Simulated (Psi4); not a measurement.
# Run report: C₂H₄Cl, property calculation

The run: property calculation of C₂H₄Cl, multiplicity 2, SMILES C[CH]Cl. Method and program: PBE0/def2-SVP, UKS (Psi4 1.11).

The geometry comes from this level: GFN2-xTB.

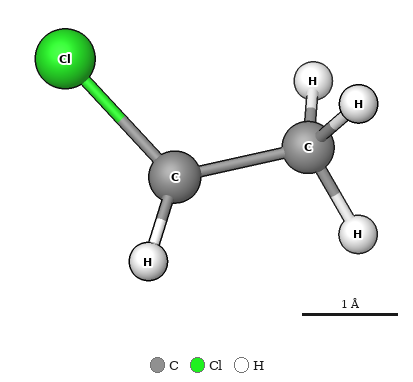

Fig. 1: The structure as given in the input (ball-and-stick view, seen at a tilt). Bond lengths as drawn: C–C 1.48 Å, C–Cl 1.70 Å and C–H 1.07 to 1.10 Å.

Input (c2h4cl.inp)
```
memory 1600 MB

molecule m {
  0 2
  C     -0.533830     0.394970    -0.116320
  C      0.502730    -0.635300     0.086250
  Cl     1.766560    -0.343370     1.180450
  H     -1.409210    -0.053070    -0.581990
  H     -0.187200     1.205590    -0.770050
  H     -0.820800     0.847010     0.832120
  H      0.681750    -1.415820    -0.630460
  symmetry c1
}

set basis def2-SVP
set reference uks
set puream true
set scf_type pk
set dft_radial_points 99
set dft_spherical_points 590
set d_convergence 1e-05
set e_convergence 1e-05
set maxiter 150

energy_value, wavefunction = energy("pbe0", return_wfn=True)
oeprop(wavefunction, "DIPOLE", "QUADRUPOLE", "MULLIKEN_CHARGES", "LOWDIN_CHARGES", title="PBE0")
```

Run on 1 thread of Intel Xeon @ 2.90GHz (Ice Lake), 16 GiB of memory available, shared host.

Command:
```bash
psi4 c2h4cl.inp c2h4cl.out -n 1
```

Log
```
Psi4 1.11 release

   => Loading Basis Set <=

    Name: DEF2-SVP
    Role: ORBITAL
    Keyword: BASIS

         ---------------------------------------------------------
                                   SCF
                              UKS Reference
                        1 Threads,   1525 MiB Core
         ---------------------------------------------------------

  ==> Geometry <==

    Molecular point group: c1
    Full point group: C1

    Geometry (in Angstrom), charge = 0, multiplicity = 2:

       Center              X                  Y                   Z               Mass
    ------------   -----------------  -----------------  -----------------  -----------------
         C           -1.480690185284     0.622000201637    -0.747409903976    12.000000000000
         C           -0.444130185284    -0.408269798363    -0.544839903976    12.000000000000
         CL           0.819699814716    -0.116339798363     0.549360096024    34.968852682000
         H           -2.356070185284     0.173960201637    -1.213079903976     1.007825032230
         H           -1.134060185284     1.432620201637    -1.401139903976     1.007825032230
         H           -1.767660185284     1.074040201637     0.201030096024     1.007825032230
         H           -0.265110185284    -1.188789798363    -1.261549903976     1.007825032230

  Running in c1 symmetry.

  Rotational constants: A =      1.44328  B =      0.18741  C =      0.17134 [cm^-1]
  Rotational constants: A =  43268.58836  B =   5618.31105  C =   5136.58292 [MHz]
  Nuclear repulsion =   95.703095258200037

  Charge       = 0
  Multiplicity = 2
  Electrons    = 33
  Nalpha       = 17
  Nbeta        = 16

  ==> Algorithm <==

  SCF Algorithm Type is PK.
  DIIS enabled.
  MOM disabled.
  Fractional occupation disabled.
  Guess Type is SAD.
  Energy threshold   = 1.00e-05
  Density threshold  = 1.00e-05
  Integral threshold = 1.00e-12

  ==> Primary Basis <==

  Basis Set: DEF2-SVP
    Blend: DEF2-SVP
    Number of shells: 32
    Number of basis functions: 66
    Number of Cartesian functions: 69
    Spherical Harmonics?: true
    Max angular momentum: 2

  ==> DFT Potential <==

   => LibXC <=

    Version 7.1.2

   => Composite Functional: PBE0 <=

    PBE0 Hyb-GGA Exchange-Correlation Functional

    Deriv               =              1
    GGA                 =           TRUE
    Meta                =          FALSE

    Exchange Hybrid     =           TRUE
    MP2 Hybrid          =          FALSE

   => Exchange Functionals <=

    0.7500   Perdew, Burke & Ernzerhof

   => Exact (HF) Exchange <=

    0.2500               HF

   => Correlation Functionals <=

    1.0000   Perdew, Burke & Ernzerhof

   => LibXC Density Thresholds  <==

    XC_HYB_GGA_XC_PBEH:  1.00E-15

   => Molecular Quadrature <=

    Radial Scheme          =       TREUTLER
    Pruning Scheme         =           NONE
    Nuclear Scheme         =       TREUTLER

    Blocking Scheme        =         OCTREE
    BS radius alpha        =              1
    Pruning alpha          =              1
    Radial Points          =             99
    Spherical Points       =            590
    Total Points           =         384895
    Total Blocks           =           2776
    Max Points             =            256
    Max Functions          =             65
    Weights Tolerance      =       1.00E-15

  ==> Integral Setup <==

  Using in-core PK algorithm.
   Calculation information:
      Number of atoms:                   7
      Number of AO shells:              32
      Number of primitives:             62
      Number of atomic orbitals:        69
      Number of basis functions:        66

      Integral cutoff                 1.00e-12
      Number of threads:                 1

  Performing in-core PK
  Using 4890732 doubles for integral storage.
  We computed 134539 shell quartets total.
  Whereas there are 139656 unique shell quartets.

  ==> DiskJK: Disk-Based J/K Matrices <==

    J tasked:                  Yes
    K tasked:                  Yes
    wK tasked:                  No
    Memory [MiB]:              490
    Schwarz Cutoff:          1E-12

  Cached 100.0% of DFT collocation blocks in 0.638 [GiB].

  Minimum eigenvalue in the overlap matrix is 4.4623328319E-03.
  Reciprocal condition number of the overlap matrix is 8.3297957612E-04.
    Using symmetric orthogonalization.

  ==> Pre-Iterations <==

  SCF Guess: Superposition of Atomic Densities via on-the-fly atomic UHF (no occupation information).

   -------------------------
    Irrep   Nso     Nmo
   -------------------------
     A         66      66
   -------------------------
    Total      66      66
   -------------------------

  ==> Iterations <==

                        Total Energy        Delta E     RMS |[F,P]|

   @UKS iter SAD:  -538.01634992598144   -5.38016e+02   0.00000e+00
   @UKS iter   1:  -538.09456944033445   -7.82195e-02   9.34390e-03 DIIS/ADIIS
   @UKS iter   2:  -538.01038046041378    8.41890e-02   1.09542e-02 DIIS/ADIIS
   @UKS iter   3:  -538.30832819990098   -2.97948e-01   8.67665e-04 DIIS/ADIIS
   @UKS iter   4:  -538.30973864016914   -1.41044e-03   5.67923e-04 DIIS/ADIIS
   @UKS iter   5:  -538.31048963275566   -7.50993e-04   1.06377e-04 DIIS/ADIIS
   @UKS iter   6:  -538.31053384016991   -4.42074e-05   3.44086e-05 DIIS
   @UKS iter   7:  -538.31054024121204   -6.40104e-06   1.01020e-05 DIIS
   @UKS iter   8:  -538.31054063416059   -3.92949e-07   2.81658e-06 DIIS
  Energy and wave function converged.

  ==> Post-Iterations <==

   Electrons on quadrature grid:
      Nalpha   =   16.9999997487 ; deviation = -2.513e-07
      Nbeta    =   15.9999998258 ; deviation = -1.742e-07
      Ntotal   =   32.9999995745 ; deviation = -4.255e-07

   @Spin Contamination Metric:   4.609876224E-03
   @S^2 Expected:                7.500000000E-01
   @S^2 Observed:                7.546098762E-01
   @S   Expected:                5.000000000E-01
   @S   Observed:                5.000000000E-01

    Orbital Energies [Eh]
    ---------------------

    Alpha Occupied:

       1A   -101.680606     2A    -10.285668     3A    -10.240233
       4A     -9.532855     5A     -7.273168     6A     -7.266243
       7A     -7.263820     8A     -0.900428     9A     -0.763519
      10A     -0.614425    11A     -0.488281    12A     -0.452784
      13A     -0.440673    14A     -0.394908    15A     -0.365189
      16A     -0.316306    17A     -0.208241

    Alpha Virtual:

      18A      0.076366    19A      0.090741    20A      0.110859
      21A      0.144328    22A      0.171054    23A      0.237611
      24A      0.401181    25A      0.427606    26A      0.439812
      27A      0.461938    28A      0.515993    29A      0.565122
      30A      0.603543    31A      0.636480    32A      0.665872
      33A      0.682520    34A      0.694853    35A      0.698283
      36A      0.758144    37A      0.768514    38A      0.788150
      39A      0.836796    40A      0.857915    41A      0.919254
      42A      0.944891    43A      1.065935    44A      1.139563
      45A      1.280900    46A      1.364071    47A      1.482939
      48A      1.535045    49A      1.626366    50A      1.728726
      51A      1.743118    52A      1.789888    53A      1.811094
      54A      1.877213    55A      1.940704    56A      2.089887
      57A      2.114290    58A      2.211829    59A      2.258635
      60A      2.480043    61A      2.524846    62A      2.573702
      63A      2.803475    64A      2.919606    65A      2.961252
      66A      3.010888

    Beta Occupied:

       1A   -101.679815     2A    -10.269784     3A    -10.241289
       4A     -9.532104     5A     -7.273222     6A     -7.263366
       7A     -7.263140     8A     -0.887700     9A     -0.754556
      10A     -0.590527    11A     -0.481030    12A     -0.435842
      13A     -0.428420    14A     -0.391575    15A     -0.342155
      16A     -0.314082

    Beta Virtual:

      17A     -0.041998    18A      0.084762    19A      0.103752
      20A      0.115636    21A      0.150124    22A      0.176760
      23A      0.247023    24A      0.407697    25A      0.436815
      26A      0.449210    27A      0.476244    28A      0.562091
      29A      0.592707    30A      0.615237    31A      0.648237
      32A      0.672313    33A      0.684659    34A      0.698267
      35A      0.706284    36A      0.766226    37A      0.776197
      38A      0.795871    39A      0.841269    40A      0.865081
      41A      0.926854    42A      0.955704    43A      1.072733
      44A      1.148962    45A      1.290774    46A      1.370424
      47A      1.500345    48A      1.540127    49A      1.653057
      50A      1.738711    51A      1.748395    52A      1.805254
      53A      1.820027    54A      1.884134    55A      1.976096
      56A      2.124913    57A      2.130167    58A      2.237008
      59A      2.269658    60A      2.489708    61A      2.531966
      62A      2.585629    63A      2.809475    64A      2.924540
      65A      2.964376    66A      3.017884

    Final Occupation by Irrep:
              A
    DOCC [    16 ]
    SOCC [     1 ]
    NA   [    17 ]
    NB   [    16 ]

  @UKS Final Energy:  -538.31054063416059

   => Energetics <=

    Nuclear Repulsion Energy =             95.7030952582000367
    One-Electron Energy =                -929.7652121918752073
    Two-Electron Energy =                 326.2506165696299263
    DFT Exchange-Correlation Energy =     -30.4990402701153940
    Empirical Dispersion Energy =           0.0000000000000000
    VV10 Nonlocal Energy =                  0.0000000000000000
    Total Energy =                       -538.3105406341605885

  UHF NO Occupations:
  HONO-2 :   15  A 1.9995022
  HONO-1 :   16  A 1.9987880
  HONO-0 :   17  A 1.0000000
  LUNO+0 :   18  A 0.0012120
  LUNO+1 :   19  A 0.0004978
  LUNO+2 :   20  A 0.0002404
  LUNO+3 :   21  A 0.0002043

Computation Completed

Properties will be evaluated at   0.000000,   0.000000,   0.000000 [a0]

Properties computed using the SCF density matrix

 Multipole Moments:

 ------------------------------------------------------------------------------------
     Multipole            Electronic (a.u.)      Nuclear  (a.u.)        Total (a.u.)
 ------------------------------------------------------------------------------------

 L = 1.  Multiply by 2.5417464519 to convert [e a0] to [Debye]
 Dipole X            :          5.5601011           -5.9279312           -0.3678302
 Dipole Y            :         -1.4328237            1.5050472            0.0722235
 Dipole Z            :          3.5633070           -3.9478587           -0.3845516
 Magnitude           :                                                    0.5370244

 ------------------------------------------------------------------------------------

	total time  =         10 seconds =       0.17 minutes

Properties will be evaluated at   0.000000,   0.000000,   0.000000 [a0]

Properties computed using the PBE0 density matrix

 Multipole Moments:

 ------------------------------------------------------------------------------------
     Multipole            Electronic (a.u.)      Nuclear  (a.u.)        Total (a.u.)
 ------------------------------------------------------------------------------------

 L = 1.  Multiply by 2.5417464519 to convert [e a0] to [Debye]
 Dipole X            :          5.5601011           -5.9279312           -0.3678302
 Dipole Y            :         -1.4328237            1.5050472            0.0722235
 Dipole Z            :          3.5633070           -3.9478587           -0.3845516
 Magnitude           :                                                    0.5370244

 L = 2.  Multiply by 1.3450342976 to convert [e a0^2] to [Debye ang]
 Quadrupole XX       :       -146.3769102          127.8179371          -18.5589731
 Quadrupole XY       :         34.2681621          -34.5575115           -0.2893494
 Quadrupole XZ       :        -71.4555962           72.0406107            0.5850145
 Quadrupole YY       :        -48.0902092           29.2861289          -18.8040804
 Quadrupole YZ       :         11.3982750          -10.8699393            0.5283356
 Quadrupole ZZ       :        -73.1291898           54.7446039          -18.3845860
 Traceless XX        :        -57.1781405           57.2017139            0.0235734
 Traceless YY        :         41.1085605          -41.3300944           -0.2215339
 Traceless ZZ        :         16.0695799          -15.8716194            0.1979605

 ------------------------------------------------------------------------------------
  Mulliken Charges: (a.u.)
   Center  Symbol    Alpha    Beta     Spin     Total
       1     C     2.97401  3.06462 -0.09061 -0.03863
       2     C     3.54595  2.58126  0.96468 -0.12721
       3    CL     8.58982  8.51093  0.07889 -0.10075
       4     H     0.47608  0.46670  0.00938  0.05722
       5     H     0.50005  0.43532  0.06473  0.06463
       6     H     0.47938  0.46088  0.01850  0.05974
       7     H     0.43471  0.48029 -0.04558  0.08500

   Total alpha = 17.00000, Total beta = 16.00000, Total charge = -0.00000

  Lowdin Charges: (a.u.)
   Center  Symbol    Alpha    Beta     Spin     Total
       1     C     3.04139  3.05630 -0.01491 -0.09769
       2     C     3.49235  2.66729  0.82505 -0.15964
       3    CL     8.49362  8.38179  0.11183  0.12460
       4     H     0.48269  0.47520  0.00749  0.04211
       5     H     0.50672  0.45339  0.05333  0.03989
       6     H     0.48823  0.47310  0.01513  0.03867
       7     H     0.49500  0.49294  0.00207  0.01206

  Total alpha = 17.00000, Total beta = 16.00000, Total charge = -0.00000

    Psi4 run time: 0:00:10.96
```

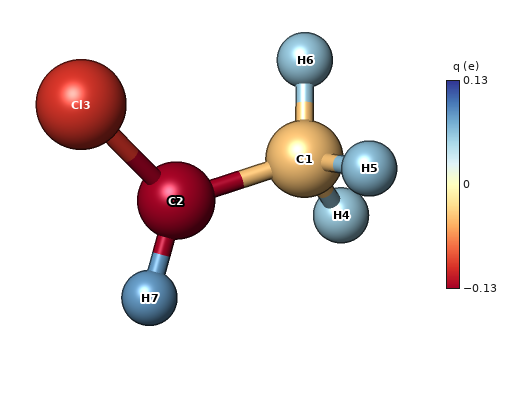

Fig. 2: Mulliken charges, as the colour of each atom (ball-and-stick view, seen at a tilt; atoms are numbered from 1 in the order of the input). By element: C −0.13 to −0.04, Cl −0.10 and H +0.06 to +0.09 e.

Key numbers

| quantity | value |
| --- | --- |
| outcome | converged |
| total energy | −538.310541 hartree |
| basis functions | 66 |
| ⟨S²⟩ | 0.755 |
| dipole moment | 1.36 D |
| wall time | 12 s |
| peak memory | 0.92 GiB |
